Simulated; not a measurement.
## Geometry relaxation of TiH$_{2}$ClOF$_{3}$ (part 1 of 2)

- system: TiH$_{2}$ClOF$_{3}$
- method: RHF/def2-SVP

The input holds or restrains some coordinates. It belongs to a series of runs on one base structure; here: pulled along the bonds that form and break, towards end B. Figures and captions count atoms from 1; the log counts them from 0 in places.

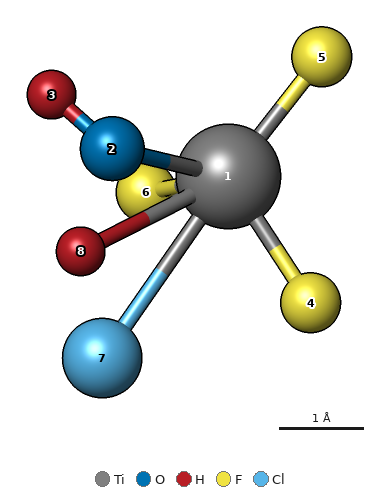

Figure 1. The structure as given in the input (ball-and-stick view, seen at a tilt; atoms are numbered from 1 in the order of the input). Sticks mark near contacts. Bond lengths as drawn: Cl–Ti 2.67 Å, F–Ti 1.83 Å, H–O 1.01 Å, H–Ti 2.43 Å and O–Ti 2.27 Å.

### The input
```yaml
crystal:
  periodic: [false, false, false]
  atoms:
    - { symbol: Ti, position_ang: [0.0, 0.0, 0.0] }
    - { symbol: O, position_ang: [0.0, 0.0, 2.27] }
    - { symbol: H, position_ang: [-0.9095, -0.2814, 2.6071] }
    - { symbol: F, position_ang: [1.7257, 0.0, -0.6094] }
    - { symbol: F, position_ang: [-0.8619, 1.4933, -0.6094] }
    - { symbol: F, position_ang: [-0.8619, -1.4933, -0.6094] }
    - { symbol: Cl, position_ang: [1.3935, -2.1162, 0.8419] }
    - { symbol: H, position_ang: [0.7257, -1.102, 2.0419] }
basis:
  gaussian: { orbitals: def2-SVP }
hamiltonian:
  xc: hf
relax:
  f_tol: 0.15
  max_steps: 25
  restrain:
    - { distance: [0, 6], at: 2.37, k: 30.0 }
    - { distance: [7, 1], at: 1.01, k: 30.0 }
    - { distance: [0, 1], at: 3.12, k: 30.0 }
    - { distance: [7, 6], at: 2.57, k: 30.0 }
output:
  orbitals: {}
```

Run on 2 threads of AMD EPYC (Zen 5), 32 GiB of memory available, shared host.

Command:
```bash
dft run input.yaml --threads 2 --pin off --max-ram 3072MiB --backend cpu --events-out ev --progress --plain --runs-dir out
```

### Log
```
The last accepted step is kept in [file] (removed where the run ends without a failure and the disk answers)
Engine: dft, x86_64-unknown-linux-gnu
Functional definition: HF
  exchange = exact_x
  correlation = 0
1234 factors; integrals over basis functions are off by at most 3.7e-4 eV
mean field evaluation 1: about -45752.8583 eV, gradient 7.0e1 eV
mean field evaluation 2: about -45752.9836 eV, gradient 7.0e1 eV
mean field evaluation 4: about -45764.0385 eV, gradient 8.3e0 eV
mean field evaluation 8: about -45764.2407 eV, gradient 6.5e-1 eV
mean field -45764.24299485 eV, -1681.8049099427 hartree, gradient 7.5e-5 eV, S^2 0.000000; 0 other end points of the search recorded, 0 dependent functions left out
the calculation of the forces begins
reference -45764.24299485 eV, -1681.8049099427 hartree; 38, 38 occupied and 77, 77 virtual orbitals, 1234 factors
relax step   1: F+E_penalty+E_count = -45764.24299485 eV  Δ(F+E_penalty+E_count) = +0.000e0 eV  max|allowed force component| = 3.947e0 eV/Å  E_restraint = 24.97790287 eV  max|allowed force component, restraints' pulls added| = 2.460e1 eV/Å  Δτ_max = 0.0000 Å  (43 SCF iters, accepted)
  distance Ti 0 - Cl 6 = 2.6700 Å
  distance H 7 - O 1 = 1.3391 Å
  distance Ti 0 - O 1 = 2.2700 Å
  distance H 7 - Cl 6 = 1.7072 Å
these checks for a lower state are left out or cut short: starts, cluster_reference, orbital_swaps, neighbouring_geometries, increment
1234 factors; integrals over basis functions are off by at most 5.4e-4 eV
mean field evaluation 16: about -45764.5109 eV, gradient 4.3e-2 eV
mean field -45764.76326598 eV, -1681.8240295541 hartree, gradient 2.1e-5 eV, S^2 0.000000; 0 other end points of the search recorded, 0 dependent functions left out
[... from here on the field's lines of each further geometry are left out, up to the last ...]
relax step   2: F+E_penalty+E_count = -45764.76326598 eV  Δ(F+E_penalty+E_count) = -5.203e-1 eV  max|allowed force component| = 3.600e0 eV/Å  E_restraint = 10.70263967 eV  max|allowed force component, restraints' pulls added| = 1.659e1 eV/Å  Δτ_max = 0.1972 Å  (50 SCF iters, accepted)
relax step   3: F+E_penalty+E_count = -45765.28885565 eV  Δ(F+E_penalty+E_count) = -5.256e-1 eV  max|allowed force component| = 2.635e0 eV/Å  E_restraint = 3.38609272 eV  max|allowed force component, restraints' pulls added| = 8.506e0 eV/Å  Δτ_max = 0.1948 Å  (44 SCF iters, accepted)
relax step   4: F+E_penalty+E_count = -45765.93257841 eV  Δ(F+E_penalty+E_count) = -6.437e-1 eV  max|allowed force component| = 1.854e0 eV/Å  E_restraint = 0.35713948 eV  max|allowed force component, restraints' pulls added| = 2.673e0 eV/Å  Δτ_max = 0.1940 Å  (51 SCF iters, accepted)
relax step   5: F+E_penalty+E_count = -45766.64560321 eV  Δ(F+E_penalty+E_count) = -7.130e-1 eV  max|allowed force component| = 1.326e0 eV/Å  E_restraint = 0.04433045 eV  max|allowed force component, restraints' pulls added| = 1.105e0 eV/Å  Δτ_max = 0.1947 Å  (47 SCF iters, accepted)
relax step   6: F+E_penalty+E_count = -45767.13703052 eV  Δ(F+E_penalty+E_count) = -4.914e-1 eV  max|allowed force component| = 2.388e0 eV/Å  E_restraint = 0.02596179 eV  max|allowed force component, restraints' pulls added| = 1.826e0 eV/Å  Δτ_max = 0.1949 Å  (46 SCF iters, accepted)
relax step   7: F+E_penalty+E_count = -45767.43890243 eV  Δ(F+E_penalty+E_count) = -3.019e-1 eV  max|allowed force component| = 2.122e0 eV/Å  E_restraint = 0.02677382 eV  max|allowed force component, restraints' pulls added| = 1.419e0 eV/Å  Δτ_max = 0.2000 Å  (48 SCF iters, accepted)
relax step   8: F+E_penalty+E_count = -45767.65331275 eV  Δ(F+E_penalty+E_count) = -2.144e-1 eV  max|allowed force component| = 1.392e0 eV/Å  E_restraint = 0.04714455 eV  max|allowed force component, restraints' pulls added| = 6.885e-1 eV/Å  Δτ_max = 0.1948 Å  (41 SCF iters, accepted)
relax step   9: F+E_penalty+E_count = -45767.67059051 eV  Δ(F+E_penalty+E_count) = -1.728e-2 eV  max|allowed force component| = 1.563e0 eV/Å  E_restraint = 0.05147685 eV  max|allowed force component, restraints' pulls added| = 1.644e0 eV/Å  Δτ_max = 0.1906 Å  (40 SCF iters, accepted)
relax step  10: F+E_penalty+E_count = -45767.69815591 eV  Δ(F+E_penalty+E_count) = -2.757e-2 eV  max|allowed force component| = 1.014e0 eV/Å  E_restraint = 0.05281771 eV  max|allowed force component, restraints' pulls added| = 1.071e0 eV/Å  Δτ_max = 0.0669 Å  (41 SCF iters, accepted)
relax step  11: F+E_penalty+E_count = -45767.72038680 eV  Δ(F+E_penalty+E_count) = -2.223e-2 eV  max|allowed force component| = 1.138e0 eV/Å  E_restraint = 0.04753439 eV  max|allowed force component, restraints' pulls added| = 1.848e-1 eV/Å  Δτ_max = 0.2000 Å  (41 SCF iters, accepted)
relax step  12: F+E_penalty+E_count = -45767.74208376 eV  Δ(F+E_penalty+E_count) = -2.170e-2 eV  max|allowed force component| = 1.245e0 eV/Å  E_restraint = 0.04440589 eV  max|allowed force component, restraints' pulls added| = 4.203e-1 eV/Å  Δτ_max = 0.2000 Å  (46 SCF iters, accepted)
relax step  13: F+E_penalty+E_count = -45767.70835847 eV  Δ(F+E_penalty+E_count) = +3.373e-2 eV  max|allowed force component| = 1.963e0 eV/Å  E_restraint = 0.03597051 eV  max|allowed force component, restraints' pulls added| = 1.522e0 eV/Å  Δτ_max = 0.1949 Å  (46 SCF iters, rejected (line search))
relax step  14: F+E_penalty+E_count = -45767.77279472 eV  Δ(F+E_penalty+E_count) = -3.071e-2 eV  max|allowed force component| = 1.200e0 eV/Å  E_restraint = 0.04571662 eV  max|allowed force component, restraints' pulls added| = 3.387e-1 eV/Å  Δτ_max = 0.0975 Å  (40 SCF iters, accepted)
relax step  15: F+E_penalty+E_count = -45767.80317776 eV  Δ(F+E_penalty+E_count) = -3.038e-2 eV  max|allowed force component| = 1.030e0 eV/Å  E_restraint = 0.04800675 eV  max|allowed force component, restraints' pulls added| = 6.093e-1 eV/Å  Δτ_max = 0.0974 Å  (40 SCF iters, accepted)
relax step  16: F+E_penalty+E_count = -45767.85639615 eV  Δ(F+E_penalty+E_count) = -5.322e-2 eV  max|allowed force component| = 1.040e0 eV/Å  E_restraint = 0.04925865 eV  max|allowed force component, restraints' pulls added| = 4.353e-1 eV/Å  Δτ_max = 0.1500 Å  (41 SCF iters, accepted)
relax step  17: F+E_penalty+E_count = -45767.92508355 eV  Δ(F+E_penalty+E_count) = -6.869e-2 eV  max|allowed force component| = 1.034e0 eV/Å  E_restraint = 0.05672487 eV  max|allowed force component, restraints' pulls added| = 1.566e-1 eV/Å  Δτ_max = 0.2000 Å  (46 SCF iters, accepted)
relax step  18: F+E_penalty+E_count = -45767.95258227 eV  Δ(F+E_penalty+E_count) = -2.750e-2 eV  max|allowed force component| = 1.123e0 eV/Å  E_restraint = 0.06349764 eV  max|allowed force component, restraints' pulls added| = 3.266e-1 eV/Å  Δτ_max = 0.1323 Å  (40 SCF iters, accepted)
relax step  19: F+E_penalty+E_count = -45767.95356262 eV  Δ(F+E_penalty+E_count) = -9.803e-4 eV  max|allowed force component| = 1.134e0 eV/Å  E_restraint = 0.06375620 eV  max|allowed force component, restraints' pulls added| = 3.115e-1 eV/Å  Δτ_max = 0.0086 Å  (43 SCF iters, accepted)
relax step  20: F+E_penalty+E_count = -45767.77328936 eV  Δ(F+E_penalty+E_count) = +1.803e-1 eV  max|allowed force component| = 2.395e0 eV/Å  E_restraint = 0.02530226 eV  max|allowed force component, restraints' pulls added| = 2.359e0 eV/Å  Δτ_max = 0.1971 Å  (39 SCF iters, rejected (line search))
relax step  21: F+E_penalty+E_count = -45767.95516373 eV  Δ(F+E_penalty+E_count) = -1.601e-3 eV  max|allowed force component| = 1.215e0 eV/Å  E_restraint = 0.05440585 eV  max|allowed force component, restraints' pulls added| = 1.208e-1 eV/Å  Δτ_max = 0.0978 Å  (41 SCF iters, accepted)
relax step  22: F+E_penalty+E_count = -45767.94954241 eV  Δ(F+E_penalty+E_count) = +5.621e-3 eV  max|allowed force component| = 1.267e0 eV/Å  E_restraint = 0.05203951 eV  max|allowed force component, restraints' pulls added| = 6.660e-1 eV/Å  Δτ_max = 0.0976 Å  (41 SCF iters, rejected (line search))
the calculation of the forces begins
reference -45767.95872781 eV, -1681.9414606104 hartree; 38, 38 occupied and 77, 77 virtual orbitals, 1235 factors
relax step  23: F+E_penalty+E_count = -45767.95872781 eV  Δ(F+E_penalty+E_count) = -3.564e-3 eV  max|allowed force component| = 1.179e0 eV/Å  E_restraint = 0.05531914 eV  max|allowed force component, restraints' pulls added| = 1.034e-1 eV/Å  Δτ_max = 0.0472 Å  (41 SCF iters, accepted)
  distance Ti 0 - Cl 6 = 2.3275 Å
  distance H 7 - O 1 = 0.9693 Å
  distance Ti 0 - O 1 = 3.1060 Å
  distance H 7 - Cl 6 = 2.5750 Å
1235 factors; integrals over basis functions are off by at most 7.6e-4 eV
mean field evaluation 224: about -45767.9587 eV, gradient 1.6e-2 eV
```

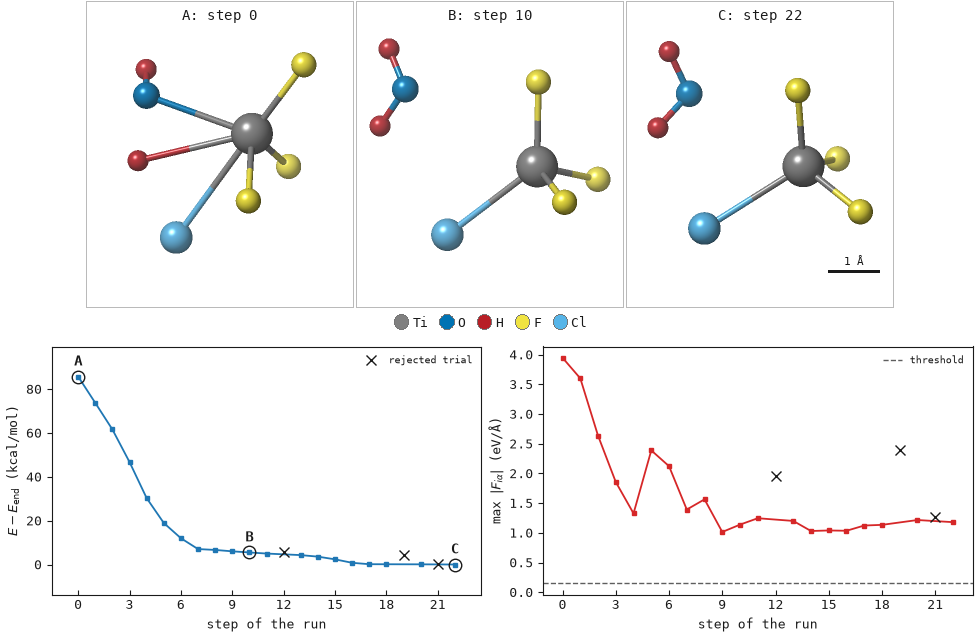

Figure 2. Frames of the restrained relaxation (ball-and-stick view, seen at a tilt) above the curves, on which the letters mark them (the first geometry is step 0 here and step 1 in the log).

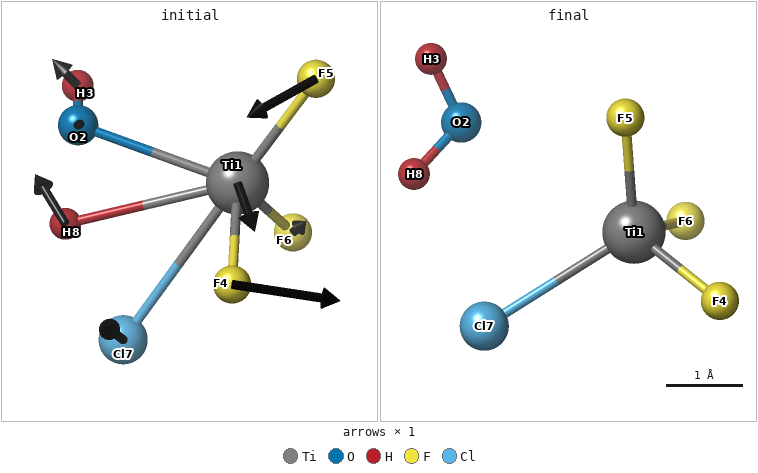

Figure 3. Before (left) and after (right) the restrained relaxation, at one scale (ball-and-stick view, seen at a tilt). The black arrows give the displacements, at true length. The largest move after the best rigid fit is that of F4, 1.46 Å. By element the largest moves are F 1.46 Å, Cl 1.04 Å, O 1.00 Å, H 0.87 Å, Ti 0.70 Å. Among the contacts that change: Ti1–O2 2.270 → 3.106 Å, Ti1–H8 2.431 → 3.242 Å, O2–H8 1.339 → 0.969 Å, Ti1–Cl7 2.670 → 2.327 Å. New bonds form: O2–H8 (1.34 → 0.97 Å). Bonds break: Ti1–O2 (2.27 → 3.11 Å). Among the angles that change: F5–Ti1–Cl7 176.6° → 113.3°, F6–Ti1–Cl7 72.8° → 114.6°, F4–Ti1–Cl7 67.2° → 105.1°. The energy falls by 85.7 kcal/mol in 22 geometry steps. The largest force component goes from 3.9 to 1.2 eV/Å. The line search rejected the trial steps at points 12, 19, 21 (counted from 0) and went back. (Atoms are counted from 1 in the order of the input.)

```
mean field -45767.95872781 eV, -1681.9414606104 hartree, gradient 1.6e-5 eV, S^2 0.000000; 1 other end points of the search recorded, 0 dependent functions left out
the calculation of the forces begins
reference -45767.95872781 eV, -1681.9414606104 hartree; 38, 38 occupied and 77, 77 virtual orbitals, 1235 factors
Total energy: -45767.95872781 eV, -1681.9414606104 hartree
Atom 0 at     0.433300    -0.310523    -0.450930 Å, force     0.681496    -0.667949     1.154543 eV/Å
Atom 1 at    -0.713310    -0.671912     2.412920 Å, force     1.166743    -0.331760     0.048806 eV/Å
Atom 2 at    -0.931524     0.003288     3.041697 Å, force     0.056161    -0.081269    -0.103420 eV/Å
Atom 3 at     1.208422    -0.176102    -1.964569 Å, force     0.002680     0.006519    -0.015377 eV/Å
Atom 4 at     0.138422     1.297909     0.050409 Å, force    -0.003539     0.011354     0.010779 eV/Å
Atom 5 at    -1.011528    -1.163341    -0.758931 Å, force    -0.012649    -0.015322    -0.011971 eV/Å
Atom 6 at     1.950973    -1.435429     0.908594 Å, force    -0.711448     0.590250    -0.853776 eV/Å
Atom 7 at     0.136844    -1.043490     2.693510 Å, force    -1.179444     0.488177    -0.229583 eV/Å
Dipole moment:    -0.020096     0.189955     0.417028 e Å
```

### Trajectory as extended XYZ (Å, eV, eV/Å), 23 frames, from step=1 to step=23
```
8
Properties=species:S:1:pos:R:3:forces:R:3 step=1 energy=-45764.24300
Ti    0.0000    0.0000    0.0000    1.9997  -2.5321  -1.0150
O     0.0000    0.0000    2.2700   -1.5171  -2.7960  -2.5721
H    -0.9095   -0.2814    2.6071    2.5999   0.8180  -0.6952
F     1.7257    0.0000   -0.6094   -3.8952   1.8594   0.3035
F    -0.8619    1.4933   -0.6094    1.5921  -2.8728   1.3322
F    -0.8619   -1.4933   -0.6094    0.6748   3.9466   0.7569
Cl    1.3935   -2.1162    0.8419   -0.7500   0.4755   2.2922
H     0.7257   -1.1020    2.0419   -0.7041   1.1014  -0.4026
8
Properties=species:S:1:pos:R:3:forces:R:3 step=2 energy=-45764.76327
Ti    0.0499   -0.0704   -0.1390    1.5308  -1.7761   0.6163
O     0.0162   -0.0330    2.4157    1.0436  -3.6002  -3.2039
H    -0.9061   -0.2816    2.6108    1.4368  -0.0014   0.1063
F     1.7195    0.0214   -0.6242   -2.1391   1.8701  -0.7929
F    -0.8427    1.4590   -0.5952    1.4560  -2.5989   0.9457
F    -0.8709   -1.4785   -0.6169   -0.1136   2.4994  -0.2777
Cl    1.4052   -2.1424    0.7161   -0.6816   0.3057   1.2967
H     0.6404   -0.9741    2.1654   -2.5329   3.3014   1.3095
8
Properties=species:S:1:pos:R:3:forces:R:3 step=3 energy=-45765.28886
Ti    0.1015   -0.1419   -0.2452    0.0751  -0.0505   1.9564
O     0.0330   -0.0621    2.5254   -0.1512  -0.4903  -2.1162
H    -0.8957   -0.2889    2.6188    0.8383  -0.2371   0.3049
F     1.7141    0.0466   -0.6485    0.4332   1.9504  -1.6915
F    -0.8214    1.4216   -0.5842    1.5047  -2.6348   0.7748
F    -0.8815   -1.4627   -0.6328   -1.2255   0.6280  -1.0834
Cl    1.4051   -2.1537    0.6012   -0.6765   0.2847   1.0164
H     0.5565   -0.8585    2.2979   -0.7981   0.5496   0.8385
8
Properties=species:S:1:pos:R:3:forces:R:3 step=4 energy=-45765.93258
Ti    0.1689   -0.2248   -0.3188    0.0487  -0.0927   1.5816
O     0.0080   -0.0374    2.6701   -0.5707   0.7091  -1.3588
H    -0.9075   -0.2937    2.6620    0.2539  -0.1569   0.3634
F     1.7454    0.1349   -0.7956    0.2421   1.1933  -1.3753
F    -0.7561    1.3064   -0.5454    1.0957  -1.8544   0.6373
F    -0.9362   -1.4457   -0.7425   -0.8318   0.4618  -1.0291
Cl    1.3670   -2.1373    0.5225   -0.5044   0.4942   0.8722
H     0.5221   -0.8020    2.4803    0.2665  -0.7544   0.3087
```

Time and hardware: the run behind this (8 atoms in its input) took 25 s on 2 threads of AMD EPYC 9R45 (Zen 5). The machine was shared, and the program was a development build.
